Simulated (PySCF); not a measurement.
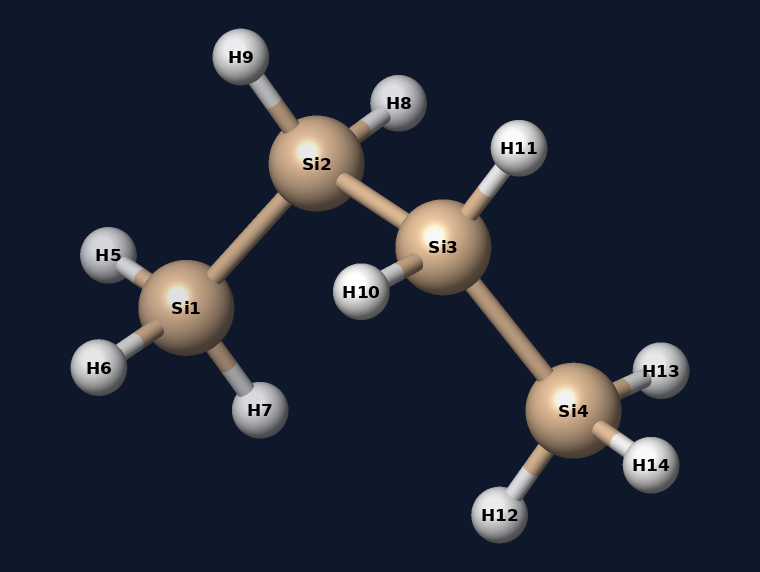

The computed structure is the end point of a GFN2-xTB optimisation. No frequency run is at hand to confirm it as a minimum. Method: B3LYP/pcJ-1 indirect spin-spin coupling, non-relativistic, gas phase (PySCF 2.14.0). Isotopes: 1H, 29Si.

Give the spin–spin coupling constants of these pairs, with the number of bonds between them: Si1/H5, Si3/Si4, Si1/H11, Si2/H14, Si3/H6.

```tsv
pair	bonds apart	J (Hz)
Si1, H5	1	−210.7
Si3, Si4	1	73.2
Si1, H11	3	−12.1
Si2, H14	3	−12.5
Si3, H6	3	0.6
```

The geometry is semi-empirical. Around Si such bond lengths and angles can be off by a tenth of an ångström or more and by several degrees, and values that hang on the shape move with them.

The B3LYP/pcJ-1 indirect spin-spin coupling run behind this (14 atoms in its input) needed 58 s of wall time on one thread (processor not recorded).
